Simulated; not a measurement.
# Ag_C in C: formation energy and charge states

Ag on a C site (Ag_C) in C (Fd3̄m), in a supercell of 128 atoms. The total energies were computed with PBEsol. Formation energies are given with chemical potentials of the pure elements. The solid line is the lowest formation energy, dotted lines continue each charge state, and the slope is the charge.

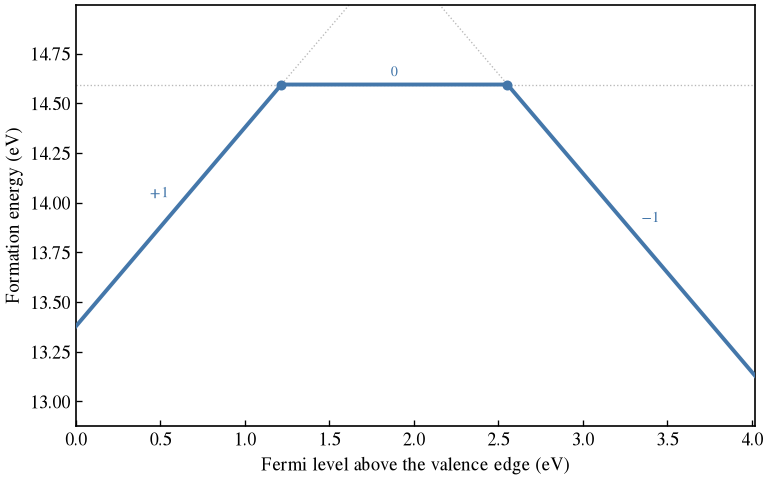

From the valence edge to the conduction edge the lowest charge state goes +1 → 0 → −1. The transition levels are ε(+1/0) = 1.22 eV and ε(0/−1) = 2.55 eV, counted from the valence edge.

Charge states from +1 to −1 were run. Charged states carry corrections for the periodic images and the potential's zero, of up to 0.69 eV. PBEsol gives a gap of 4.02 eV, probably less than the measured one, and it can misplace deep levels by an eV or more. Ag is taken from the pure element. If one of its compounds is more stable under these conditions, the defect costs more, by the same amount in every charge state.

Measured cost of this study's runs, whether or not they are used above, all on 4 threads of Arm Neoverse V1, shared host:

| run | level | formula | atoms | charge | k-mesh | cutoff | runs | wall time |
| --- | --- | --- | --- | --- | --- | --- | --- | --- |
| relaxation of atoms | PBEsol | AgC127 | 128 | -1 | 1×1×1 | 420 eV | 1 | 2.8 min |
| relaxation of atoms | PBEsol, spin-polarised | AgC127 | 128 | 0 | 1×1×1 | 420 eV | 1 | 12 min |
| relaxation of atoms | PBEsol | AgC127 | 128 | +1 | 1×1×1 | 420 eV | 1 | 3.4 min |
| relaxation of atoms | PBEsol, spin-polarised | AgC127 | 128 | -1 | 1×1×1 | 420 eV | 1 | 6.6 min |
| relaxation of atoms | PBEsol, spin-polarised | AgC127 | 128 | +1 | 1×1×1 | 420 eV | 1 | 8.4 min |
| relaxation of atoms and bands | PBEsol | C | 2 | 0 | 4×4×4 | 420 eV | 1 | 0.69 s |
| SCF, from a saved state | PBEsol | AgC127 | 128 | -1 | 2×2×2 | 420 eV | 1 | 2.4 min |
| SCF, from a saved state | PBEsol, spin-polarised | AgC127 | 128 | 0 | 2×2×2 | 420 eV | 4 | 5.1 to 7.5 min each |
| SCF and fields at the nuclei, from a saved state | PBEsol, spin-polarised | AgC127 | 128 | 0 | 2×2×2 | 420 eV | 1 | 5.9 min |
| SCF, from a saved state | PBEsol | AgC127 | 128 | +1 | 2×2×2 | 420 eV | 1 | 2.3 min |
| SCF and fields at the nuclei, from a saved state | PBEsol, spin-polarised | AgC127 | 128 | -1 | 2×2×2 | 420 eV | 1 | 5.4 min |
| SCF and fields at the nuclei, from a saved state | PBEsol, spin-polarised | AgC127 | 128 | +1 | 2×2×2 | 420 eV | 1 | 5.2 min |
| SCF and bands | PBEsol | C | 2 | 0 | 8×8×8 | 420 eV | 1 | 0.66 s |
| place-levels (post-processing) | PBEsol | AgC127 | 128 | 0 | – | – | 1 | 0.96 s |

Each time is that of one step. Some steps read the files of earlier runs, which need not all be listed here.
